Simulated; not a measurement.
# LiRh: a trial structure relaxed

Aim: relax LiRh from this start, CuPt (L1_1) type (R-3m, No. 166), and see where it ends.

Program: an electronic-structure code. Level of theory: DFT r2SCAN, scalar-relativistic, plane waves, PAW. These are calculated values, not measurements.

### 1 The system as given

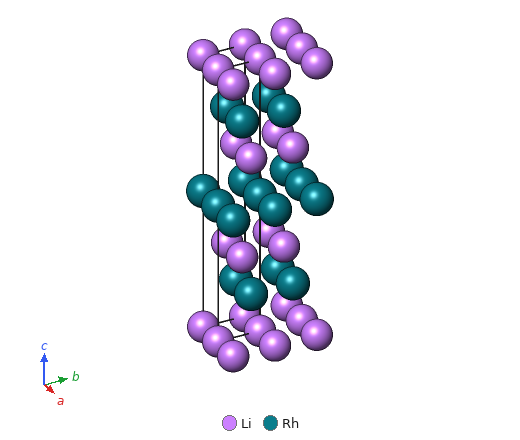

The starting structure, seen slightly off an axis (lithium purple, rhodium blue). 2×2×1 cells are drawn. Atoms on the faces are drawn again on the opposite ones. The cell drawn here is the conventional one.

Structure file:

```
CELL_PARAMETERS angstrom
1.33047 0.76815 4.23778
-1.33047 0.76815 4.23778
0.00000 -1.53629 4.23778
ATOMIC_POSITIONS crystal
Li 0.00000 0.00000 0.00000
Rh 0.50000 0.50000 0.50000
```

### 2 A first look at the start

The input, input.yaml:

```yaml
crystal:
  lattice:
    - [1.3304665388, 0.7681452143, 4.2377823089]
    - [-1.3304665388, 0.7681452143, 4.2377823089]
    - [0.0, -1.5362904287, 4.2377823089]
  atoms:
    - { symbol: Li, position: [0.0, 0.0, 0.0] }
    - { symbol: Rh, position: [0.5, 0.5, 0.5] }
basis:
  ecutwfc: 500
kpoints:
  mp_grid: { grid: [6, 6, 6] }
hamiltonian:
  xc: r2scan
scf:
  occupations: { method: gaussian, width: 0.1 }
  lower_state_search: "off"
output:
  forces: true
  stress: true
  eigenvalues: true
```

The run is started by

```bash
> dft run input.yaml --threads 1 --pin off --max-ram 2560MiB --backend cpu --events-out ev --progress --plain --runs-dir out
```

What it wrote, cut to the lines that bear on the results:

```text
Warning: RAYON_NUM_THREADS=1 ignored (pool sized by the plan → 1); use --threads N
[...]
Pseudopotentials: kind: paw
Pseudopotential: Li, paw, valence charge 3, recommended cutoff 500 eV (meta_gga), Li.paw
Pseudopotential: Rh, paw, valence charge 17, recommended cutoff 500 eV (meta_gga), Rh.paw
Functional definition: r2SCAN
[...]
Crystal: 2 atoms, lattice volume = 25.986 Å³
Basis set: ecut = 500 eV, 669 PW (Γ), FFT grids on a1−a3, a2−a3, a3, exchange–correlation on 80×80×144 points (64 copies of the dense FFT grid, shifted against one another)
Bands: 14, of which v1, the nominal top of the filled ones, is band 10 counted from 1 (9 counted from 0)
Symmetry: 12 space group operations
Space group: R-3m (ITA 166), of the structure as read, at distance tolerance 3.0e-5 Å
k-points: 32 of 216
[...]
SCF iter   1: F=-6620.724212 eV  HF=-6620.707803 eV  |F-HF|=1.64e-2  |Δ(HF+E_count)|=         —  Δρ=1.64e-2  dr2=3.67e-2  dr2_τ=1.09e-2  ethr=1.77e-3  ⟨swp⟩=4.9  Hψ=2366  notcnv=0
[...]
SCF iter   8: F=-6620.735871 eV  HF=-6620.735871 eV  |F-HF|=9.98e-10  |Δ(HF+E_count)|=   1.46e-9  Δρ=2.47e-6  dr2=2.31e-9  dr2_τ=8.58e-11  ethr=5.00e-10  ⟨swp⟩=5.4  Hψ=1910  notcnv=0
[...]
SCF converged after 8 iterations
Free energy (F): -6620.735871 eV
[...]
E sigma→0 (E₀):  -6620.731332 eV
Entropy (-TS):   -0.009078 eV (-4.539 meV/atom)
Fermi energy:    12.475024 eV
[...]
--- Forces (eV/Å), atoms counted from 1 ---
  atom   1  Li     0.00000000     0.00000000     0.00000000
  atom   2  Rh    -0.00000000     0.00000000    -0.00000000
[...]
--- Stress (GPa, compression-positive) ---
       -1.872741       0.000000       0.000000
        0.000000      -1.872741      -0.000000
        0.000000      -0.000000       2.961885
  P = ⅓ Tr σ = -0.2612 GPa (-2.612 kbar)
--- Band table (eV; the first three rows and the last of 32) ---
  k-point 0: bands = ["-67.8588", "-34.7307", "-34.7307", "-34.6310", "-34.2159", "6.3078", "8.7602", "10.2559", "10.2559", "12.6490", "12.6490", "13.6117", "21.2756", "30.3185"]
[...]
```

Wall time 3.5 s (1 thread of Arm Neoverse V1, shared host); peak memory 0.33 GiB.

The probe gives pressure -0.3 GPa, largest force 0.00 eV/Å, gap on this mesh none (metal). The gap decides the next run's mesh: 24×24×24 points.

### 3 Full relaxation

input.yaml, as its differences from that of step 2:

```diff
@@ -11,3 +11,3 @@
 kpoints:
-  mp_grid: { grid: [6, 6, 6] }
+  mp_grid: { grid: [24, 24, 24] }
 hamiltonian:
@@ -16,3 +16,2 @@
   occupations: { method: gaussian, width: 0.1 }
-  lower_state_search: "off"
 output:
@@ -21 +20,6 @@
   eigenvalues: true
+relax:
+  adjacent_minimum: "off"
+  f_tol: 0.01
+  max_steps: 80
+  cell: { stress_tol: 0.05 }
```

The run is started by

```bash
> dft run input.yaml --threads 1 --pin off --max-ram 2560MiB --backend cpu --events-out ev --progress --plain --runs-dir out
```

What it wrote:

```text
Warning: RAYON_NUM_THREADS=1 ignored (pool sized by the plan → 1); use --threads N
basis.fft_grid_basis auto: the FFT boxes are laid along the combinations [[1, 0, -1], [0, 1, -1], [0, 0, 1]] of the cell's own vectors, 2.661, 2.661 and 4.508 Å long. The dense box has 20×20×36 points. Along the cell's own vectors, as sized, it would have 36×36×36, 3.24 times as many. Of the 12 symmetry operations that the crystal satisfies within crystal.symmetry.tolerance (time reversal apart; of a slab, those that keep its plane) the dense box along the cell's own vectors carries 12, and the one as laid loses 8 of those. basis.fft_grid_basis: typed keeps the cell's own vectors: state it where this run's energies or levels are differenced outside the engine with another run's, or held beside a run that keeps those vectors.
Engine: dft, aarch64-unknown-linux-gnu
[... 4 set-up lines as earlier in the session ...]
  parameter k0 = 0.174
  parameter k1 = 0.065
  parameter a1 = 4.9479
  exchange = r2scan_x(k0 = k0, k1 = k1, a1 = a1)
  correlation = r2scan_c
Crystal: 2 atoms, lattice volume = 25.986 Å³
Basis set: ecut = 500 eV, 669 PW (Γ), FFT grids on a1−a3, a2−a3, a3, exchange–correlation on 80×80×144 points (64 copies of the dense FFT grid, shifted against one another)
Bands: 14, of which v1, the nominal top of the filled ones, is band 10 counted from 1 (9 counted from 0)
[... 2 set-up lines as earlier in the session ...]
k-points: 1313 of 13824
Non-local potential: Li, projectors of the file, l = 0: 3, l = 1: 2, l = 2: 1
Non-local potential: Rh, projectors of the file, l = 0: 3, l = 1: 2, l = 2: 2, l = 3: 1
PAW form: soft (Blöchl's): semilocal exchange-correlation on the pseudo side does not see the compensation charge
PAW frozen core: Rh, regenerated for the run's functional (the file was generated under x = pbe(κ = 0.804, μ = 0.2195149727645171), c = pbe(β = 0.06672455060314922))
PAW one-centre angular grid: Li, 302 points (default); XC on 327 of its mesh's 2665 points in the sphere
PAW one-centre angular grid: Rh, 590 points (default); XC on 160 Gauss nodes
Initial density: superposition of atomic densities (neutral atoms: chi_scale 0, normalization atom), corrected by the library's trained network
Initial wavefunctions: pseudopotential atomic-orbital guess
Functional: x = r2scan, c = r2scan; τ floored in thin density (d = 2e-4 eV/Å³)
SCF iter   1: F=—  HF=-6620.716749 eV  |F-HF|=—  |Δ(HF+E_count)|=         —  Δρ=1.53e-2  dr2=7.29e-2  dr2_τ=8.83e-3  ethr=1.77e-3  ⟨swp⟩=5.0  Hψ=91145  notcnv=0
preconditioner: auto → none  [metal: Δε(μ)=0.000 eV  Ē_g=9.480 eV  σ=0.100 eV  W_gap=0.00  n_scr=2 (ndim 8)  ℏωp=23.0 eV  f_vac=0.000  D(μ)=1.72/eV (n_scr^D=22)  sad-step TF]
SCF iter   2: F=—  HF=-6620.739457 eV  |F-HF|=—  |Δ(HF+E_count)|=   2.27e-2  Δρ=8.03e-3  dr2=2.17e-2  dr2_τ=1.19e-3  ethr=3.64e-4  ⟨swp⟩=2.0  Hψ=33857  notcnv=0  defer=124
SCF iter   3: F=—  HF=-6620.737513 eV  |F-HF|=—  |Δ(HF+E_count)|=   1.94e-3  Δρ=2.21e-3  dr2=1.46e-3  dr2_τ=1.62e-4  ethr=1.09e-4  ⟨swp⟩=2.2  Hψ=28245  notcnv=0  defer=124
SCF iter   4: F=—  HF=-6620.737386 eV  |F-HF|=—  |Δ(HF+E_count)|=   1.28e-4  Δρ=5.89e-4  dr2=1.05e-4  dr2_τ=8.26e-6  ethr=7.29e-6  ⟨swp⟩=2.3  Hψ=23930  notcnv=0  defer=124
SCF iter   5: F=—  HF=-6620.737398 eV  |F-HF|=—  |Δ(HF+E_count)|=   1.27e-5  Δρ=2.13e-4  dr2=5.63e-6  dr2_τ=1.16e-6  ethr=5.26e-7  ⟨swp⟩=2.1  Hψ=23332  notcnv=0  defer=124
SCF iter   6: F=—  HF=-6620.737399 eV  |F-HF|=—  |Δ(HF+E_count)|=   8.62e-7  Δρ=7.35e-5  dr2=7.17e-7  dr2_τ=3.20e-8  ethr=2.82e-8  ⟨swp⟩=2.5  Hψ=28105  notcnv=0  defer=124
SCF iter   7: F=-6620.737400 eV  HF=-6620.737400 eV  |F-HF|=1.18e-8  |Δ(HF+E_count)|=   4.26e-7  Δρ=1.95e-5  dr2=8.23e-8  dr2_τ=1.40e-9  ethr=5.00e-10  ⟨swp⟩=5.4  Hψ=84333  notcnv=0
SCF 1 converged in 7 iterations: F = -6620.737400 eV  dr2 = 8.23e-8
relax step   1: F+E_penalty+E_count = -6620.73739957 eV  Δ(F+E_penalty+E_count) = +0.000e0 eV  max|allowed force component| = 4.207e-30 eV/Å  Δτ_max = 0.0000 Å  P = -0.363 GPa  Ω = 25.986 Å³  (7 SCF iters, dr2 threshold 1.00e-7 eV, accepted)
Crystal: 2 atoms, lattice volume = 25.987 Å³
Basis set: ecut = 500 eV, 663 PW (Γ), FFT grids on a1−a3, a2−a3, a3, exchange–correlation on 80×80×144 points (64 copies of the dense FFT grid, shifted against one another)
Initial density: handed on by an earlier stage of this run
Initial wavefunctions: those handed on with the density
iter 1 solved again at ethr=7.92e-6 eV; its pass at ethr=3.10e-3 eV (dr2=1.58e-3 eV) is discarded
SCF iter   1: F=—  HF=-6620.723115 eV  |F-HF|=—  |Δ(HF+E_count)|=         —  Δρ=2.92e-3  dr2=1.72e-3  dr2_τ=2.58e-2  ethr=7.92e-6  ⟨swp⟩=1.7  Hψ=129470  notcnv=0
preconditioner: auto → none  [metal: Δε(μ)=0.000 eV  Ē_g=9.334 eV  σ=0.100 eV  W_gap=0.00  n_scr=2 (ndim 8)  ℏωp=23.0 eV  f_vac=0.000  D(μ)=1.68/eV (n_scr^D=22)]
SCF iter   2: F=—  HF=-6620.745173 eV  |F-HF|=—  |Δ(HF+E_count)|=   2.21e-2  Δρ=1.37e-3  dr2=6.56e-4  dr2_τ=4.44e-5  ethr=7.92e-6  ⟨swp⟩=2.0  Hψ=33499  notcnv=0
SCF iter   3: F=—  HF=-6620.745089 eV  |F-HF|=—  |Δ(HF+E_count)|=   8.39e-5  Δρ=8.64e-4  dr2=1.33e-4  dr2_τ=1.92e-5  ethr=3.28e-6  ⟨swp⟩=2.2  Hψ=23555  notcnv=0
SCF iter   4: F=—  HF=-6620.745075 eV  |F-HF|=—  |Δ(HF+E_count)|=   1.33e-5  Δρ=4.21e-4  dr2=1.09e-5  dr2_τ=2.62e-6  ethr=6.63e-7  ⟨swp⟩=2.4  Hψ=24687  notcnv=0
SCF iter   5: F=—  HF=-6620.745087 eV  |F-HF|=—  |Δ(HF+E_count)|=   1.19e-5  Δρ=8.97e-5  dr2=7.06e-7  dr2_τ=2.11e-7  ethr=5.46e-8  ⟨swp⟩=2.3  Hψ=25963  notcnv=0
SCF iter   6: F=-6620.745088 eV  HF=-6620.745088 eV  |F-HF|=2.79e-8  |Δ(HF+E_count)|=   9.39e-7  Δρ=1.74e-5  dr2=4.47e-8  dr2_τ=2.53e-9  ethr=1.00e-9  ⟨swp⟩=5.2  Hψ=85884  notcnv=0
SCF 2 converged in 6 iterations: F = -6620.745088 eV  dr2 = 4.47e-8
relax step   2: F+E_penalty+E_count = -6620.74508835 eV  Δ(F+E_penalty+E_count) = -7.689e-3 eV  max|allowed force component| = 1.347e-28 eV/Å  Δτ_max = 0.0000 Å  P = +1.056 GPa  Ω = 25.987 Å³  energy of the carried Pulay correction = +2.198e-5 eV  (6 SCF iters, dr2 threshold 2.00e-7 eV, accepted)
Crystal: 2 atoms, lattice volume = 26.177 Å³
iter 1 solved again at ethr=3.75e-6 eV; its pass at ethr=3.10e-3 eV (dr2=7.51e-4 eV) is discarded
SCF iter   1: F=—  HF=-6620.743866 eV  |F-HF|=—  |Δ(HF+E_count)|=         —  Δρ=1.45e-3  dr2=7.51e-4  dr2_τ=1.89e-3  ethr=3.75e-6  ⟨swp⟩=2.1  Hψ=115031  notcnv=0
preconditioner: auto → none  [metal: Δε(μ)=0.000 eV  Ē_g=9.281 eV  σ=0.100 eV  W_gap=0.00  n_scr=2 (ndim 8)  ℏωp=23.0 eV  f_vac=0.000  D(μ)=1.81/eV (n_scr^D=22)]
SCF iter   2: F=—  HF=-6620.746180 eV  |F-HF|=—  |Δ(HF+E_count)|=   2.31e-3  Δρ=2.10e-3  dr2=1.48e-3  dr2_τ=1.17e-4  ethr=3.75e-6  ⟨swp⟩=2.0  Hψ=30652  notcnv=0
SCF iter   3: F=—  HF=-6620.745923 eV  |F-HF|=—  |Δ(HF+E_count)|=   2.57e-4  Δρ=8.32e-4  dr2=1.93e-4  dr2_τ=5.76e-6  ethr=3.75e-6  ⟨swp⟩=1.8  Hψ=22183  notcnv=0
SCF iter   4: F=—  HF=-6620.745887 eV  |F-HF|=—  |Δ(HF+E_count)|=   3.63e-5  Δρ=1.19e-4  dr2=3.22e-6  dr2_τ=3.15e-7  ethr=9.67e-7  ⟨swp⟩=2.1  Hψ=25014  notcnv=0
SCF iter   5: F=—  HF=-6620.745886 eV  |F-HF|=—  |Δ(HF+E_count)|=   1.10e-7  Δρ=1.05e-4  dr2=2.66e-6  dr2_τ=1.19e-7  ethr=1.61e-8  ⟨swp⟩=1.9  Hψ=28097  notcnv=0
SCF iter   6: F=—  HF=-6620.745886 eV  |F-HF|=—  |Δ(HF+E_count)|=   4.16e-7  Δρ=3.50e-5  dr2=2.84e-7  dr2_τ=1.11e-8  ethr=1.33e-8  ⟨swp⟩=2.0  Hψ=27694  notcnv=0
SCF iter   7: F=-6620.745886 eV  HF=-6620.745886 eV  |F-HF|=1.79e-8  |Δ(HF+E_count)|=   4.68e-8  Δρ=1.08e-5  dr2=2.66e-8  dr2_τ=1.10e-9  ethr=1.00e-9  ⟨swp⟩=4.0  Hψ=56453  notcnv=0
SCF 3 converged in 7 iterations: F = -6620.745886 eV  dr2 = 2.66e-8
relax step   3: F+E_penalty+E_count = -6620.74588596 eV  Δ(F+E_penalty+E_count) = -7.976e-4 eV  max|allowed force component| = 6.653e-29 eV/Å  Δτ_max = 0.0000 Å  P = -0.063 GPa  Ω = 26.177 Å³  energy of the carried Pulay correction = -1.052e-5 eV  (7 SCF iters, dr2 threshold 2.00e-7 eV, accepted)
Crystal: 2 atoms, lattice volume = 26.167 Å³
iter 1 solved again at ethr=9.08e-9 eV; its pass at ethr=3.10e-3 eV (dr2=1.82e-6 eV) is discarded
SCF iter   1: F=—  HF=-6620.745884 eV  |F-HF|=—  |Δ(HF+E_count)|=         —  Δρ=6.96e-5  dr2=1.72e-6  dr2_τ=6.35e-6  ethr=9.08e-9  ⟨swp⟩=2.1  Hψ=111558  notcnv=0
preconditioner: auto → none  [metal: Δε(μ)=0.000 eV  Ē_g=9.275 eV  σ=0.100 eV  W_gap=0.00  n_scr=2 (ndim 8)  ℏωp=23.0 eV  f_vac=0.000  D(μ)=1.80/eV (n_scr^D=22)]
SCF iter   2: F=—  HF=-6620.745892 eV  |F-HF|=—  |Δ(HF+E_count)|=   7.32e-6  Δρ=1.03e-4  dr2=3.49e-6  dr2_τ=2.75e-7  ethr=8.61e-9  ⟨swp⟩=2.0  Hψ=30937  notcnv=0
SCF iter   3: F=—  HF=-6620.745891 eV  |F-HF|=—  |Δ(HF+E_count)|=   6.78e-7  Δρ=2.18e-5  dr2=7.84e-8  dr2_τ=8.35e-9  ethr=8.61e-9  ⟨swp⟩=2.2  Hψ=25137  notcnv=0
SCF iter   4: F=—  HF=-6620.745891 eV  |F-HF|=—  |Δ(HF+E_count)|=  1.09e-10  Δρ=1.16e-5  dr2=2.76e-8  dr2_τ=2.18e-9  ethr=1.07e-10  ⟨swp⟩=4.4  Hψ=64513  notcnv=0
SCF iter   5: F=-6620.745891 eV  HF=-6620.745891 eV  |F-HF|=1.18e-8  |Δ(HF+E_count)|=   3.05e-9  Δρ=8.26e-6  dr2=1.70e-8  dr2_τ=6.32e-10  ethr=1.07e-10  ⟨swp⟩=3.7  Hψ=51673  notcnv=0
SCF 4 converged in 5 iterations: F = -6620.745891 eV  dr2 = 1.70e-8
relax step   4: F+E_penalty+E_count = -6620.74589112 eV  Δ(F+E_penalty+E_count) = -5.155e-6 eV  max|allowed force component| = 2.104e-30 eV/Å  Δτ_max = 0.0000 Å  P = -0.001 GPa  Ω = 26.167 Å³  energy of the carried Pulay correction = -8.729e-6 eV  (5 SCF iters, dr2 threshold 2.14e-8 eV, accepted)
Initial wavefunctions: pseudopotential atomic-orbital guess (no wavefunctions were taken with the density)
iter 1 solved again at ethr=3.84e-8 eV; its pass at ethr=3.10e-3 eV (dr2=7.68e-6 eV) is discarded
SCF iter   1: F=—  HF=-6620.744977 eV  |F-HF|=—  |Δ(HF+E_count)|=         —  Δρ=5.35e-4  dr2=1.51e-6  dr2_τ=2.17e-7  ethr=3.84e-8  ⟨swp⟩=3.0  Hψ=140389  notcnv=0
preconditioner: auto → none  [metal: Δε(μ)=0.000 eV  Ē_g=9.277 eV  σ=0.100 eV  W_gap=0.00  n_scr=2 (ndim 8)  ℏωp=23.0 eV  f_vac=0.000  D(μ)=1.80/eV (n_scr^D=22)]
SCF iter   2: F=—  HF=-6620.745635 eV  |F-HF|=—  |Δ(HF+E_count)|=   6.58e-4  Δρ=2.68e-4  dr2=6.46e-7  dr2_τ=7.46e-6  ethr=7.54e-9  ⟨swp⟩=2.0  Hψ=26485  notcnv=0
SCF iter   3: F=—  HF=-6620.745863 eV  |F-HF|=—  |Δ(HF+E_count)|=   2.28e-4  Δρ=1.18e-4  dr2=6.88e-7  dr2_τ=1.30e-6  ethr=3.23e-9  ⟨swp⟩=2.0  Hψ=26545  notcnv=0
SCF iter   4: F=—  HF=-6620.745908 eV  |F-HF|=—  |Δ(HF+E_count)|=   4.57e-5  Δρ=1.95e-5  dr2=5.76e-9  dr2_τ=3.68e-8  ethr=3.23e-9  ⟨swp⟩=2.0  Hψ=26229  notcnv=0
SCF iter   5: F=—  HF=-6620.745910 eV  |F-HF|=—  |Δ(HF+E_count)|=   1.44e-6  Δρ=3.95e-6  dr2=9.96e-10  dr2_τ=4.39e-10  ethr=2.88e-11  ⟨swp⟩=2.0  Hψ=26993  notcnv=0
SCF iter   6: F=—  HF=-6620.745910 eV  |F-HF|=—  |Δ(HF+E_count)|=   3.30e-8  Δρ=6.61e-7  dr2=4.77e-11  dr2_τ=5.30e-12  ethr=4.98e-12  ⟨swp⟩=2.0  Hψ=26919  notcnv=0
SCF iter   7: F=-6620.745910 eV  HF=-6620.745910 eV  |F-HF|=1.64e-11  |Δ(HF+E_count)|=  3.39e-10  Δρ=1.80e-7  dr2=7.44e-12  dr2_τ=3.13e-13  ethr=1.00e-12  ⟨swp⟩=5.0  Hψ=70255  notcnv=0
SCF 5 converged in 7 iterations: F = -6620.745910 eV  dr2 = 7.44e-12
relax step   5: F+E_penalty+E_count = -6620.74590994 eV  Δ(F+E_penalty+E_count) = -1.882e-5 eV  max|allowed force component| = 2.714e-28 eV/Å  Δτ_max = 0.0000 Å  P = -0.001 GPa  Ω = 26.167 Å³  stress off target by 4.59e-3 GPa  SCF on the basis re-selected at this cell (its energy is not comparable with the rows above)  (7 SCF iters)
basis re-selected at this cell: Δ(F+E_penalty+E_count) = -1.882e-5 eV, ΔP = -0.000 GPa vs the last step (what re-selecting the basis moved, of the pressure what is left beyond the Pulay correction that the steps carried, after the strain that the cell walked since its last selection, with what the two solves' SCF thresholds leave and, on support functions, any second-order correction that the steps lacked; it is no measure of the basis error at this ecutwfc). This SCF's stress stands 4.59e-3 GPa from its target on what of the cell is left free (relax.cell.stress_tol is 5.00e-2 GPa) and its largest allowed force component is 2.71e-28 eV/Å (relax.f_tol is 1.00e-2 eV/Å): within both
SCF converged after 7 iterations
Free energy (F): -6620.745910 eV
Harris-Foulkes:  -6620.745910 eV  (|F-HF|=1.64e-11)
Internal energy: -6620.736900 eV  (E = F + TS)
E sigma→0 (E₀):  -6620.741405 eV
Entropy (-TS):   -0.009010 eV (-4.505 meV/atom)
Fermi energy:    12.421291 eV
--- Per-component energies (eV) ---
  E_band       = -313.035427
  E_kinetic    = 596.275655
  E_local      = -2553.238996  (includes V_loc(G=0)·N_el)
  E_nonlocal   = 323.445411
  E_hartree    = 959.542491
  E_xc         = -227.203697
  E_vxc        = -329.583260  (∫ρ·V_xc dr)
  E_paw        = -3626.633216  (= ΣΔE_a)
  E_vpaw       = -291.640144  (= ΣTr[D̂ρ^β])
  E_aug_tail   = 0.000465  (compensation charges beyond the density's cutoff)
  E_vtau       = 22.620557  (kinetic-family band-sum trace: ∫τ·v_τ [+ j·A + Jᵃ·Aᵃ] dr)
  E_ewald      = -2092.555053
  E_core_change = -0.369959  (= ΣΔE_core)
  E_smearing   = -0.009010  (= −TS)
  E_closure    = -0.000000  (closes the sum)
  Σ components = -6620.745910   (vs F -6620.745910, Δ=0.00e0)
--- Forces (eV/Å), atoms counted from 1 ---
  atom   1  Li    -0.00000000    -0.00000000     0.00000000
  atom   2  Rh    -0.00000000     0.00000000    -0.00000000
  max |Σ_I F_I| component: 5.34e-28 eV/Å
--- Stress (GPa, compression-positive) ---
       -0.004269       0.000000       0.000000
        0.000000      -0.004269      -0.000000
        0.000000      -0.000000       0.004594
  P = ⅓ Tr σ = -0.0013 GPa (-0.013 kbar)
--- Band table (eV; the first three rows and the last of 1313) ---
  k-point 0: bands = ["-67.8221", "-34.6995", "-34.6262", "-34.6262", "-34.4290", "6.2488", "8.6221", "10.2982", "10.2982", "12.7056", "12.7056", "13.2170", "20.7063", "30.5006"]
  k-point 1: bands = ["-67.8203", "-34.6979", "-34.6391", "-34.6291", "-34.4274", "6.3167", "8.6508", "10.2573", "10.3491", "12.2931", "12.6910", "13.6540", "20.7103", "30.5618"]
  k-point 2: bands = ["-67.8152", "-34.6932", "-34.6764", "-34.6377", "-34.4230", "6.5150", "8.7350", "10.1454", "10.5004", "11.7295", "12.6483", "14.2914", "20.7236", "30.4538"]
  k-point 1312: bands = ["-67.8220", "-34.7655", "-34.6262", "-34.6262", "-34.3617", "6.5568", "9.7882", "10.2929", "10.2929", "10.3510", "12.7162", "12.7162", "25.2936", "28.3995"]
--- Relaxed structure (4 steps of the walk, 4 accepted, 1 SCFs on fresh bases) ---
  F+E_penalty+E_count = -6620.74590994 eV   max|allowed force component| = 2.714e-28 eV/Å   (the final SCF, on the basis selected at the relaxed cell)
  cell:  # Å, volume = 26.1671 Å³
    - [1.321048033938065, 0.7627074379895452, 4.328400263665128]
    - [-1.321048033938065, 0.7627074379895452, 4.328400263665128]
    - [8.335535542252798e-35, -1.525414876030159, 4.32840026365613]
  atoms:
    - { symbol: Li, position: [0.0, 0.0, 0.0] }
    - { symbol: Rh, position: [0.4999999999999999, 0.4999999999999999, 0.4999999999999998] }
```

It took 5.3 min on 1 thread of Arm Neoverse V1, shared host; peak memory 0.89 GiB.

Relaxation path:

| step | E - E(step 1) (eV/cell) | largest force component (eV/Å) | pressure (GPa) | volume (Å³) |
| --- | --- | --- | --- | --- |
| 1 | 0.0000 | 0.0000 | -0.36 | 25.99 |
| 2 | -0.0077 | 0.0000 | 1.06 | 25.99 |
| 3 | -0.0085 | 0.0000 | -0.06 | 26.18 |
| 4 | -0.0085 | 0.0000 | 0.00 | 26.17 |
| 5 | -0.0085 | 0.0000 | 0.00 | 26.17 |

Step 1 is the start. Step 5 repeats the geometry before it on a plane-wave basis chosen anew for that cell, so its energy need not be comparable with the rows above.

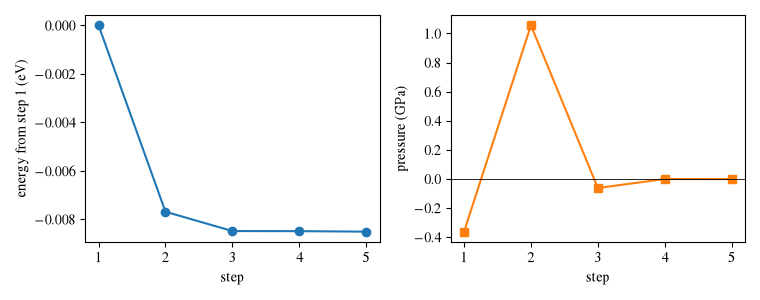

Energy and pressure along the relaxation.

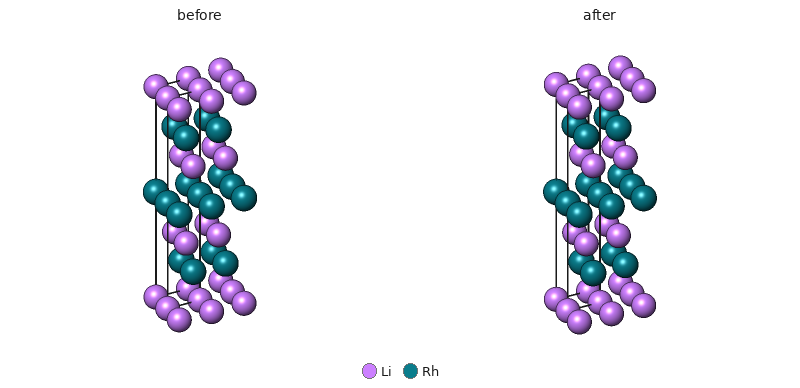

Before and after, at one scale.

Lengths and angles in the start's conventional setting:

|  | before | after | change |
| --- | --- | --- | --- |
| a (Å) | 2.661 | 2.642 | -0.7 % |
| b (Å) | 2.661 | 2.642 | -0.7 % |
| c (Å) | 12.713 | 12.985 | +2.1 % |
| volume (Å³/atom) | 12.99 | 13.08 | +0.7 % |
| shortest distance (Å) | 2.617 | 2.642 | +1.0 % |
| space group (0.01 Å) | R-3m | R-3m | same |

The run keeps the 12 symmetry operations of the start, so it could not have lowered the symmetry.

(Part 1 of 2 ends here.)
